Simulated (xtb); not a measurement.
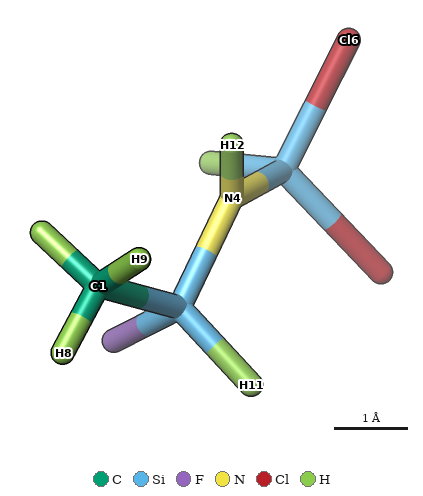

*The input geometry (stick view, seen at a tilt; atoms are numbered from 1 in the order of the input).*

Bond lengths as drawn: Cl–Si 2.00 to 2.01 Å, C–H 1.09 Å, C–Si 1.89 Å, F–Si 1.61 Å, H–N 1.01 Å, H–Si 1.45 Å and N–Si 1.72 to 1.73 Å.

**Run report: CH6Cl2FNSi2, calculation of the molecule and its ions**

- system: CH6Cl2FNSi2, SMILES C[SiH](F)N[SiH](Cl)Cl
- method: GFN1-xTB (xtb 6.7.1)

The geometry was optimised with GFN2-xTB.

**Input file (geo.gen)**
```
13 C
 C Si F N Cl H
   1  1     -2.22057700     -0.29303300     -0.65578200
   2  2     -0.34744700     -0.28430900     -0.87072900
   3  3      0.08225300      0.98382600     -1.77021800
   4  4      0.39560400     -0.01869400      0.67256100
   5  2      2.00024200      0.52612800      0.98694200
   6  5      2.27506200      0.31094300      2.96996600
   7  5      3.30208600     -0.60236100     -0.03741600
   8  6     -2.70946300     -0.42052700     -1.61597100
   9  6     -2.55236000     -1.10000600     -0.01076500
  10  6     -2.57419000      0.64205500     -0.22968300
  11  6      0.22889700     -1.42187400     -1.56766900
  12  6     -0.18088900     -0.20163500      1.47729800
  13  6      2.18618300      1.91828500      0.61676700
```

Run as:
```bash
xtb geo.gen --dipole --cma --vea > out.txt
```

**Log**
```
* xtb version 6.7.1
   ID    Z sym.   atoms
    1    6 C      1
    2   14 Si     2, 5
    3    9 F      3
    4    7 N      4
    5   17 Cl     6, 7
    6    1 H      8-13

           -------------------------------------------------
          |                Calculation Setup                |
           -------------------------------------------------

          program call               : xtb geo.gen --dipole --cma --vea
          coordinate file            : geo.gen
          omp threads                :                     1

           -------------------------------------------------
          |                 G F N 1 - x T B                 |
           -------------------------------------------------

      * Hamiltonian:
        H0-scaling (s, p, d)           1.850000    2.250000    2.000000
        zeta-weighting                 0.000000
      * Dispersion:
        s8                             2.400000
        a1                             0.630000
        a2                             5.000000
        s9                             0.000000
      * Repulsion:
        kExp                           1.500000
        rExp                           1.000000
      * Coulomb:
        alpha                          2.000000
        third order                    atomic
        anisotropic                    false
      * Halogen bond correction:
        rad-scale                      1.300000
        damping                        0.440000

          ...................................................
          :                      SETUP                      :
          :.................................................:
          :  # basis functions                  64          :
          :  # atomic orbitals                  60          :
          :  # shells                           30          :
          :  # electrons                        44          :
          :  # halogen bonds                     2          :
          :  max. iterations                   250          :
          :  Hamiltonian                  GFN1-xTB          :
          :  restarted?                      false          :
          :  GBSA solvation                  false          :
          :  PC potential                    false          :
          :  electronic temp.          300.0000000     K    :
          :  accuracy                    1.0000000          :
          :  -> integral cutoff          0.2500000E+02      :
          :  -> integral neglect         0.1000000E-07      :
          :  -> SCF convergence          0.1000000E-05 Eh   :
          :  -> wf. convergence          0.2000000E-04 e    :
          :  Broyden damping             0.4000000          :
          :  net charge                          0          :
          :  unpaired electrons                  0          :
          ...................................................

 iter      E             dE          RMSdq      gap      omega  full diag
   1    -26.3558211 -0.263558E+02  0.766E+00    6.54       0.0  T
   2    -26.3677430 -0.119219E-01  0.449E+00    6.82       1.0  T
   3    -26.3630284  0.471463E-02  0.676E-01    6.76       1.0  T
   4    -26.3697889 -0.676052E-02  0.199E-01    6.85       1.0  T
   5    -26.3700263 -0.237357E-03  0.591E-02    6.86       1.0  T
   6    -26.3700889 -0.626468E-04  0.189E-02    6.85       1.5  T
   7    -26.3700912 -0.225944E-05  0.490E-03    6.85       5.7  T
   8    -26.3700912 -0.856439E-07  0.111E-03    6.85      25.0  T
   9    -26.3700913 -0.194311E-07  0.227E-04    6.85     121.9  T
  10    -26.3700913 -0.344496E-09  0.359E-05    6.85     771.8  T
  11    -26.3700913 -0.429168E-11  0.875E-06    6.85    3170.8  T

   *** convergence criteria satisfied after 11 iterations ***

         #    Occupation            Energy/Eh            Energy/eV
      -------------------------------------------------------------
         1        2.0000           -0.9084987             -24.7215
       ...           ...                  ...                  ...
        16        2.0000           -0.4840784             -13.1724
        17        2.0000           -0.4723314             -12.8528
        18        2.0000           -0.4587991             -12.4846
        19        2.0000           -0.4558385             -12.4040
        20        2.0000           -0.4477776             -12.1846
        21        2.0000           -0.4347162             -11.8292
        22        2.0000           -0.4121281             -11.2146 (HOMO)
        23                         -0.1604786              -4.3668 (LUMO)
        24                         -0.1453974              -3.9565
        25                         -0.1419027              -3.8614
        26                         -0.1273093              -3.4643
        27                         -0.1188990              -3.2354
       ...                                ...                  ...
        60                          1.5646084              42.5752
      -------------------------------------------------------------
                  HL-Gap            0.2516495 Eh            6.8477 eV
             Fermi-level           -0.2863034 Eh           -7.7907 eV

 SCC (total)                   0 d,  0 h,  0 min,  0.027 sec
 SCC setup                      ...        0 min,  0.000 sec (  0.598%)
 Dispersion                     ...        0 min,  0.000 sec (  0.216%)
 classical contributions        ...        0 min,  0.000 sec (  0.073%)
 integral evaluation            ...        0 min,  0.006 sec ( 21.350%)
 iterations                     ...        0 min,  0.009 sec ( 34.603%)
 molecular gradient             ...        0 min,  0.011 sec ( 41.901%)
 printout                       ...        0 min,  0.000 sec (  1.193%)

         :::::::::::::::::::::::::::::::::::::::::::::::::::::
         ::                     SUMMARY                     ::
         :::::::::::::::::::::::::::::::::::::::::::::::::::::
         :: total energy             -26.204213367414 Eh    ::
         :: gradient norm              0.030854423376 Eh/a0 ::
         :: HOMO-LUMO gap              6.847732442053 eV    ::
         ::.................................................::
         :: SCC energy               -26.370091265200 Eh    ::
         :: -> electrostatic           0.033510123093 Eh    ::
         :: repulsion energy           0.172349175908 Eh    ::
         :: dispersion energy         -0.006471278122 Eh    ::
         :: halogen bond corr.         0.000000000000 Eh    ::
         :: add. restraining           0.000000000000 Eh    ::
         :: total charge               0.000000000000 e     ::
         :::::::::::::::::::::::::::::::::::::::::::::::::::::

           -------------------------------------------------
          |        vertical delta SCC EA calculation        |
           -------------------------------------------------

 iter      E             dE          RMSdq      gap      omega  full diag
   1    -26.4277021 -0.264277E+02  0.101E+00    0.41       0.0  T
   2    -26.4320449 -0.434282E-02  0.944E-01    0.17       1.0  T
   3    -26.4383202 -0.627534E-02  0.645E-01    0.31       1.0  T
   4    -26.4409767 -0.265648E-02  0.597E-01    0.22       1.0  T
   5    -26.4457983 -0.482156E-02  0.177E-01    0.29       1.0  T
   6    -26.4459034 -0.105096E-03  0.425E-02    0.29       1.0  T
   7    -26.4459148 -0.114003E-04  0.403E-02    0.29       1.0  T
   8    -26.4459663 -0.515279E-04  0.482E-03    0.29       5.8  T
   9    -26.4459668 -0.460949E-06  0.139E-03    0.29      20.0  T
  10    -26.4459668 -0.218925E-09  0.525E-04    0.29      52.8  T
  11    -26.4459668 -0.530617E-08  0.207E-04    0.29     133.9  T
  12    -26.4459668 -0.267303E-09  0.568E-05    0.29     488.5  T
  13    -26.4459668 -0.128818E-09  0.290E-06    0.29    9552.4  T
     SCC iter.                  ...        0 min,  0.010 sec
     gradient                   ...        0 min,  0.011 sec
------------------------------------------------------------------------
empirical EA shift (eV):    4.8455
delta SCC EA (eV):   -2.7808
------------------------------------------------------------------------
           -------------------------------------------------
          |                Property Printout                |
           -------------------------------------------------

    * Orbital Energies and Occupations

         #    Occupation            Energy/Eh            Energy/eV
      -------------------------------------------------------------
         1        2.0000           -0.7443817             -20.2557
       ...           ...                  ...                  ...
        11        2.0000           -0.3490977              -9.4994
        12        2.0000           -0.3461171              -9.4183
        13        2.0000           -0.3450890              -9.3903
        14        2.0000           -0.3391257              -9.2281
        15        2.0000           -0.3368737              -9.1668
        16        2.0000           -0.3295361              -8.9671
        17        2.0000           -0.3219203              -8.7599
        18        2.0000           -0.3145911              -8.5605
        19        2.0000           -0.3020391              -8.2189
        20        2.0000           -0.2831141              -7.7039
        21        2.0000           -0.2675591              -7.2807
        22        2.0000           -0.2383038              -6.4846
        23        0.9961            0.0072147               0.1963 (HOMO)
        24        0.0038            0.0177818               0.4839 (LUMO)
        25        0.0000            0.0220385               0.5997
        26                          0.0384064               1.0451
        27                          0.0479954               1.3060
        28                          0.0632411               1.7209
        29                          0.0932275               2.5369
        30                          0.0995627               2.7092
        31                          0.1093019               2.9743
        32                          0.1120187               3.0482
        33                          0.1158199               3.1516
        34                          0.1165636               3.1719
       ...                                ...                  ...
        60                          1.7368909              47.2632
      -------------------------------------------------------------
                  HL-Gap            0.0105671 Eh            0.2875 eV
             Fermi-level           -0.0515258 Eh           -1.4021 eV

  Mulliken/CM5 charges         n(s)   n(p)   n(d)
     1     -0.17256 -0.28189   1.007  3.166  0.000
     2      0.25407  0.11887   1.056  1.757  0.933
     3     -0.29272 -0.27198   1.773  5.519  0.000
     4     -0.40731 -0.68478   1.431  3.976  0.000
     5      0.25368  0.10030   0.987  1.702  1.058
     6     -0.28660 -0.23864   1.890  5.355  0.041
     7     -0.24104 -0.19117   1.888  5.327  0.026
     8     -0.01061  0.04498   1.011  0.000  0.000
     9     -0.06238 -0.00675   1.062  0.000  0.000
    10     -0.00017  0.05574   1.000  0.000  0.000
    11     -0.09258 -0.00050   1.093  0.000  0.000
    12      0.14207  0.34737   0.858  0.000  0.000
    13     -0.08387  0.00845   1.084  0.000  0.000

Wiberg/Mayer (AO) data.
largest (>0.10) Wiberg bond orders for each atom

 ---------------------------------------------------------------------------
     #   Z sym  total        # sym  WBO       # sym  WBO       # sym  WBO
 ---------------------------------------------------------------------------
     1   6      3.933 --     2      1.002     9      0.956     8      0.951
                            10      0.945
     2  14      4.873 --     4      1.155     3      1.154     1      1.002
                            11      0.938     5      0.279
     3   9      1.224 --     2      1.154
     4   7      3.384 --     5      1.223     2      1.155    12      0.894
     5  14      5.066 --     7      1.239     4      1.223     6      1.211
                            13      0.941     2      0.279
     6  17      1.331 --     5      1.211
     7  17      1.352 --     5      1.239
     8   1      1.013 --     1      0.951
     9   1      1.146 --     1      0.956
    10   1      1.025 --     1      0.945
    11   1      0.994 --     2      0.938
    12   1      1.085 --     4      0.894
    13   1      0.991 --     5      0.941
 ---------------------------------------------------------------------------

Topologies differ in total number of bonds
Writing topology from bond orders to xtbtopo.mol

 dipole moment from electron density (au)
     X       Y       Z
  -3.6415  -0.8871   0.0128  total (Debye):    9.526

           -------------------------------------------------
          | TOTAL ENERGY              -26.280088859510 Eh   |
          | GRADIENT NORM               0.096206832190 Eh/α |
          | HOMO-LUMO GAP               0.287544313344 eV   |
           -------------------------------------------------

------------------------------------------------------------------------
------------------------------------------------------------------------
 total:
 *  cpu-time:     0 d,  0 h,  0 min,  0.066 sec
 * ratio c/w:     1.000 speedup
 SCF:
 *  cpu-time:     0 d,  0 h,  0 min,  0.055 sec
 * ratio c/w:     1.000 speedup
```

**Standard error**
```
normal termination of xtb
```

**Results in brief**

```tsv
quantity	value
outcome	converged
electrons treated	44
total energy	−26.204213 hartree
dispersion energy	−0.006471 hartree
basis functions	64
hardware	1 thread of Arm Neoverse N1, 98 GiB of memory available, shared host
peak memory	0.071 GiB
```
